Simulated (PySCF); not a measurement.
**propionate ion (C3H5O2−): NMR shifts and electronic excitations in gas and solvents**

Aim: compute the NMR shifts and electronic excitations of propionate ion (C3H5O2−) (`CCC(=O)[O-]`), and see what a dielectric continuum does where one was used.

Programs: PySCF 2.14.0, with density-fitted response routines of our own. Each step states its level of theory. These are calculated values for one molecule, in the gas phase or a continuum, unless marked as measured. Atoms count from 0, in the outputs and in this text.

## 1. The molecule as given

10 atoms, charge -1, multiplicity 1; geometry from: GFN2-xTB. The atoms were then displaced at random by about 0.01 Å, so the start is not that level's minimum.

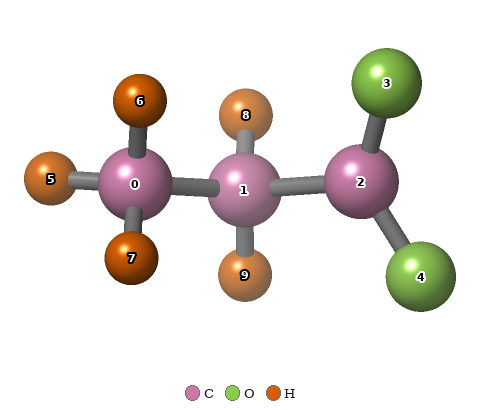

As it starts; carbon pink, oxygen green, hydrogen orange, atoms numbered; sticks join atoms by distance.

## 2. Optimising the geometry at PBE0-D3(BJ)/def2-SVP

The job: settings as JSON, then the geometry in Å.

```
{"job": {"xc": "PBE0", "basis": "def2-SVP", "d3": "d3bj", "grid": 1, "shake": 0.01, "kind": "geom"}, "charge": -1, "multiplicity": 1}
C     -1.085200    -0.144110     0.342770
C      0.139980    -0.389050    -0.487290
C      1.320140     0.531530     0.016460
O      1.257220     1.743020    -0.232730
O      2.249890    -0.061830     0.610570
H     -1.974640    -0.670870    -0.039820
H     -1.326120     0.943400     0.309940
H     -0.923400    -0.397430     1.372270
H     -0.047670    -0.139180    -1.516180
H      0.440220    -1.436410    -0.397040
```

Started as:

```
$ OMP_NUM_THREADS=1 python probes_run.py task.json out
```

This one command runs all jobs of the session in turn.

Output:

```text
step   0  E = -267.32277437  max force = 0.023756
step   1  E = -267.32660321  max force = 0.006826
step   2  E = -267.32722273  max force = 0.004213
step   3  E = -267.32716657  max force = 0.005307
step   4  E = -267.32769692  max force = 0.003574
step   5  E = -267.32785177  max force = 0.004653
step   6  E = -267.32813654  max force = 0.001477
step   7  E = -267.32843421  max force = 0.001282
step   8  E = -267.32851045  max force = 0.005529
step   9  E = -267.32866163  max force = 0.001524
step  10  E = -267.32868014  max force = 0.000686
step  11  E = -267.32870621  max force = 0.000434
step  12  E = -267.32870947  max force = 0.000613
step  13  E = -267.32871343  max force = 0.000500
step  14  E = -267.32871317  max force = 0.000304
optimisation converged
```

It took 40 s on 1 thread of Intel Xeon Platinum 8488C, shared host; peak memory 0.4 GiB.

Along the way: (the energy doesn't fall at every step)

| step | energy from step 0 (eV) | largest force component (eV/Å) |
| --- | --- | --- |
| 0 | 0.0000 | 1.2216 |
| 1 | -0.1042 | 0.3510 |
| 2 | -0.1210 | 0.2166 |
| 3 | -0.1195 | 0.2729 |
| 4 | -0.1339 | 0.1838 |
| 5 | -0.1382 | 0.2393 |
| 6 | -0.1459 | 0.0760 |
| 7 | -0.1540 | 0.0659 |
| 8 | -0.1561 | 0.2843 |
| 9 | -0.1602 | 0.0784 |
| 10 | -0.1607 | 0.0353 |
| 11 | -0.1614 | 0.0223 |
| 12 | -0.1615 | 0.0315 |
| 13 | -0.1616 | 0.0257 |
| 14 | -0.1616 | 0.0156 |

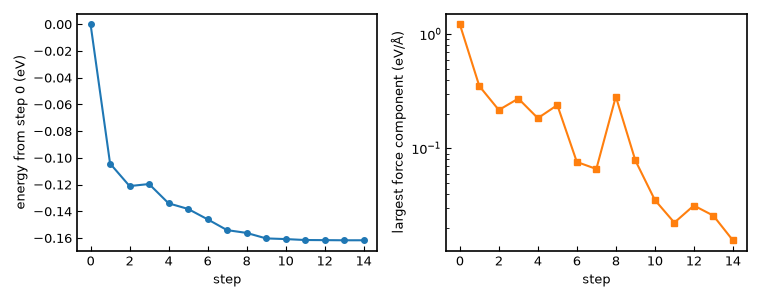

Energy and largest force along the relaxation.

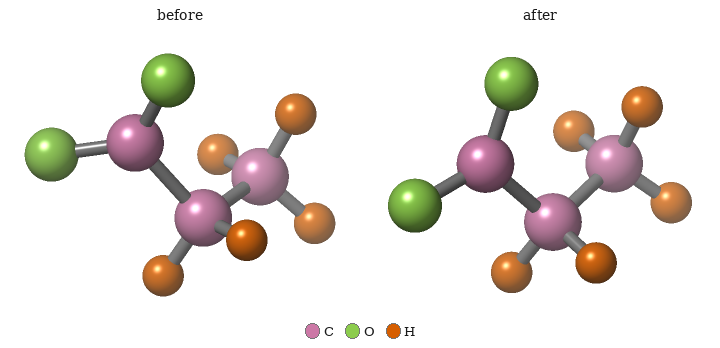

The geometry before (left) and after (right).

Distances of close pairs at the start and the end, largest changes first:

| bond | before (Å) | after (Å) | change (Å) |
| --- | --- | --- | --- |
| C1–H8 | 1.075 | 1.107 | +0.032 |
| C0–H7 | 1.072 | 1.104 | +0.031 |
| C0–C1 | 1.500 | 1.518 | +0.018 |
| C0–H6 | 1.114 | 1.101 | -0.013 |
| C2–O3 | 1.238 | 1.249 | +0.010 |
| C1–H9 | 1.093 | 1.103 | +0.010 |
| C1–C2 | 1.579 | 1.570 | -0.009 |
| C2–O4 | 1.253 | 1.245 | -0.008 |

The next job starts from the end point, and lists it.

| at the end point | value |
| --- | --- |
| point group (found at 0.08 Å tolerance) | C1 |
| rotational constants (GHz, main isotopes) | 10.024, 4.021, 3.034 |

## 3. NMR shieldings: PBE0/pcSseg-1 in acetonitrile

The job: settings as JSON, then the geometry in Å.

```
{"job": {"kind": "nmr", "xc": "PBE0", "basis": "pcSseg-1", "solvent": "acetonitrile", "pop": true}, "charge": -1, "multiplicity": 1}
C     -1.099055     0.082676     0.417778
C      0.076745    -0.483030    -0.357860
C      1.388706     0.369730    -0.225793
O      1.217666     1.579518     0.032446
O      2.445214    -0.256692    -0.426709
H     -2.067247    -0.385765     0.159122
H     -1.142783     1.164965     0.221089
H     -0.950817    -0.032401     1.505338
H     -0.168002    -0.515319    -1.437007
H      0.312115    -1.521739    -0.069777
```

Level: GIAO PBE0/pcSseg-1 NMR shielding, non-relativistic, IEF-PCM acetonitrile.

Output:

```text
coarse grid: 8536 points
cycle   1  E = -267.3522150780  dE =  4.655e-01  |g| = 1.057e+00  |ddm| = 2.694e+00
cycle   2  E = -267.1318954299  dE =  2.203e-01  |g| = 1.557e+00  |ddm| = 2.355e+00
cycle   3  E = -267.5556446394  dE = -4.237e-01  |g| = 1.180e-01  |ddm| = 1.529e+00
cycle   4  E = -267.5587252200  dE = -3.081e-03  |g| = 3.847e-02  |ddm| = 1.192e-01
cycle   5  E = -267.5590164759  dE = -2.913e-04  |g| = 1.526e-02  |ddm| = 3.514e-02
cycle   6  E = -267.5590559782  dE = -3.950e-05  |g| = 4.692e-03  |ddm| = 1.331e-02
cycle   7  E = -267.5590596743  dE = -3.696e-06  |g| = 1.291e-03  |ddm| = 3.904e-03
final grid: 82904 points
cycle   8  E = -267.6090608306  dE = -7.685e-06  |g| = 1.161e-02  |ddm| = 1.873e-02
cycle   9  E = -267.6090289190  dE =  3.191e-05  |g| = 1.759e-02  |ddm| = 2.092e-02
cycle  10  E = -267.6090857232  dE = -5.680e-05  |g| = 1.025e-03  |ddm| = 1.268e-02
cycle  11  E = -267.6090859331  dE = -2.099e-07  |g| = 2.096e-04  |ddm| = 7.534e-04
cycle  12  E = -267.6090859370  dE = -3.891e-09  |g| = 1.525e-04  |ddm| = 2.326e-04
cycle  13  E = -267.6090859413  dE = -4.314e-09  |g| = 1.155e-05  |ddm| = 1.113e-04
cycle  14  E = -267.6090859414  dE = -2.615e-11  |g| = 3.331e-06  |ddm| = 1.332e-05
converged SCF energy = -267.6090859414

GIAO shielding tensors (ppm)
atom      isotropic    diamagn.    paramagn.     s11        s22        s33       span
  0 C      171.123     248.037     -76.915    159.981    170.550    182.838     22.857
  1 C      149.959     251.278    -101.319    123.223    151.718    174.935     51.712
  2 C        7.107     244.030    -236.923    -70.486     20.946     70.862    141.348
  3 O       20.824     408.465    -387.642   -218.214    -14.162    294.847    513.060
  4 O        6.667     406.204    -399.537   -205.375    -13.546    238.922    444.296
  5 H       30.383      29.481       0.902     26.137     27.991     37.020     10.883
  6 H       29.790      30.637      -0.847     25.657     29.122     34.590      8.933
  7 H       30.580      30.326       0.254     26.916     28.407     36.418      9.502
  8 H       29.472      31.040      -1.568     26.128     28.972     33.316      7.189
  9 H       29.823      32.017      -2.194     25.633     29.901     33.936      8.302
```

It took 7.5 s on 1 thread of Intel Xeon Platinum 8488C, shared host; peak memory 0.55 GiB.

The references, computed at this level on geometries of the same kind, shield at (ppm): 1H TMS 31.24, 13C TMS 185.5, 17O H2O 343.0. Their shielding less the atom's gives the shift. The references are single molecules in the same continuum, so shifts against H2O, NH3, PH3, H3PO4 or CFCl3 are not on the usual liquid scales and can be off by tens of ppm. Atoms listed in one row are averaged.

| atoms | environment | σ (ppm) | δ (ppm) |
| --- | --- | --- | --- |
| C2 | carboxylate carbon | 7.1 | 178.4 |
| C1 | sp3 CH2 α to a carbonyl | 150.0 | 35.5 |
| C0 | methyl carbon | 171.1 | 14.3 |
| H8, H9 | hydrogen on an sp3 CH2 α to a carbonyl | 29.65 | 1.59 |
| H5, H6, H7 | hydrogen on a methyl carbon | 30.25 | 0.99 |
| O3, O4 | carboxylate oxygen | 13.7 | 329.3 |

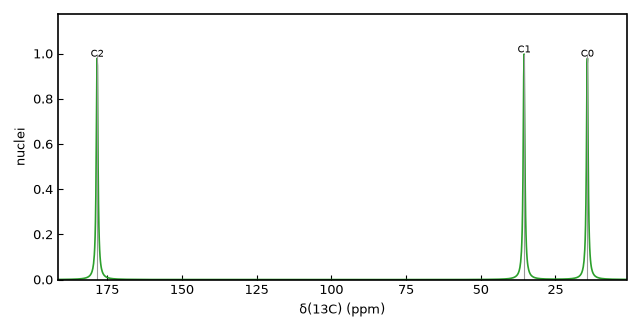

13C lines at the computed shifts, without couplings. Lines are broadened to a width of 0.66 ppm (Lorentzian).

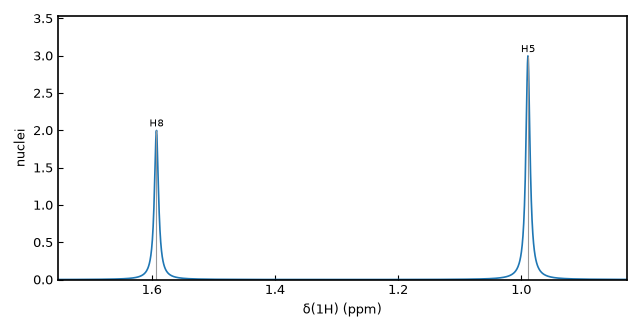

1H lines at the computed shifts, without couplings. Lines are broadened to a width of 0.01 ppm (Lorentzian).

The run also stored atomic charges by several schemes (e):

| atoms | Mulliken | IAO | Hirshfeld | ESP fit |
| --- | --- | --- | --- | --- |
| C0 | -0.30 | -0.41 | -0.14 | -0.26 |
| C1 | -0.35 | -0.34 | -0.11 | 0.10 |
| C2 | 0.36 | 0.51 | 0.09 | 0.72 |
| O3, O4 | -0.62 | -0.70 | -0.48 | -0.82 |

IAO charges:

| atom | value (e) |
| --- | --- |
| C0 | -0.41 |
| C1 | -0.34 |
| C2 | 0.51 |
| O3 | -0.70 |
| O4 | -0.70 |
| H5 | 0.13 |
| H6 | 0.14 |
| H7 | 0.13 |
| H8 | 0.13 |
| H9 | 0.12 |

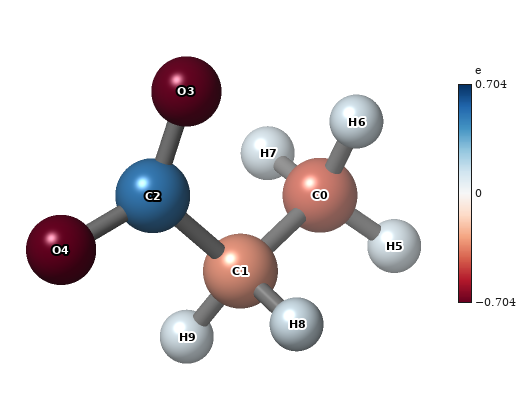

IAO charges, as colours on the atoms.

Mayer bond orders: C0–C1 1.04, C1–C2 0.92, C2–O3 1.73, C2–O4 1.74.

## 4. Shielding tensors: PBE0/pcSseg-1 in dimethylsulfoxide

The job, as its differences from that of step 3:

```diff
@@ -1,2 +1,2 @@
-{"job": {"kind": "nmr", "xc": "PBE0", "basis": "pcSseg-1", "solvent": "acetonitrile", "pop": true}, "charge": -1, "multiplicity": 1}
+{"job": {"kind": "nmr", "xc": "PBE0", "basis": "pcSseg-1", "solvent": "dimethylsulfoxide", "pop": false}, "charge": -1, "multiplicity": 1}
 C     -1.099055     0.082676     0.417778
```

Method: GIAO PBE0/pcSseg-1 NMR shielding, non-relativistic, IEF-PCM dimethylsulfoxide.

Output:

```text
coarse grid: 8536 points
cycle   1  E = -267.3531172341  dE =  4.646e-01  |g| = 1.057e+00  |ddm| = 2.694e+00
cycle   2  E = -267.1332370203  dE =  2.199e-01  |g| = 1.556e+00  |ddm| = 2.350e+00
cycle   3  E = -267.5564370422  dE = -4.232e-01  |g| = 1.177e-01  |ddm| = 1.525e+00
cycle   4  E = -267.5595064022  dE = -3.069e-03  |g| = 3.833e-02  |ddm| = 1.189e-01
cycle   5  E = -267.5597960571  dE = -2.897e-04  |g| = 1.516e-02  |ddm| = 3.498e-02
cycle   6  E = -267.5598350122  dE = -3.896e-05  |g| = 4.679e-03  |ddm| = 1.322e-02
cycle   7  E = -267.5598386825  dE = -3.670e-06  |g| = 1.289e-03  |ddm| = 3.890e-03
final grid: 82904 points
cycle   8  E = -267.6098394409  dE = -7.699e-06  |g| = 1.161e-02  |ddm| = 1.872e-02
cycle   9  E = -267.6098076030  dE =  3.184e-05  |g| = 1.758e-02  |ddm| = 2.090e-02
cycle  10  E = -267.6098643131  dE = -5.671e-05  |g| = 1.024e-03  |ddm| = 1.266e-02
cycle  11  E = -267.6098645226  dE = -2.095e-07  |g| = 2.093e-04  |ddm| = 7.523e-04
cycle  12  E = -267.6098645265  dE = -3.878e-09  |g| = 1.523e-04  |ddm| = 2.322e-04
cycle  13  E = -267.6098645308  dE = -4.300e-09  |g| = 1.150e-05  |ddm| = 1.110e-04
cycle  14  E = -267.6098645308  dE = -2.672e-11  |g| = 3.313e-06  |ddm| = 1.326e-05
converged SCF energy = -267.6098645308

GIAO shielding tensors (ppm)
atom      isotropic    diamagn.    paramagn.     s11        s22        s33       span
  0 C      171.132     248.036     -76.904    159.982    170.567    182.847     22.865
  1 C      149.947     251.287    -101.340    123.211    151.681    174.949     51.738
  2 C        7.032     244.050    -237.018    -70.428     20.623     70.902    141.331
  3 O       20.985     408.480    -387.495   -218.007    -13.886    294.848    512.855
  4 O        6.863     406.216    -399.354   -205.187    -13.240    239.016    444.203
  5 H       30.374      29.470       0.904     26.126     27.978     37.017     10.890
  6 H       29.794      30.640      -0.845     25.661     29.128     34.595      8.934
  7 H       30.578      30.322       0.255     26.912     28.404     36.417      9.505
  8 H       29.467      31.033      -1.566     26.121     28.967     33.313      7.192
  9 H       29.820      32.014      -2.193     25.629     29.899     33.933      8.304
```

Wall time 6.3 s (1 thread of Intel Xeon Platinum 8488C, shared host); peak memory 0.55 GiB.

In short: δ C2 178.4, C1 35.5, C0 14.4, O3 329.2, H8 1.60, H5 0.99 ppm (means over like atoms).

[end of part 1 of 2]
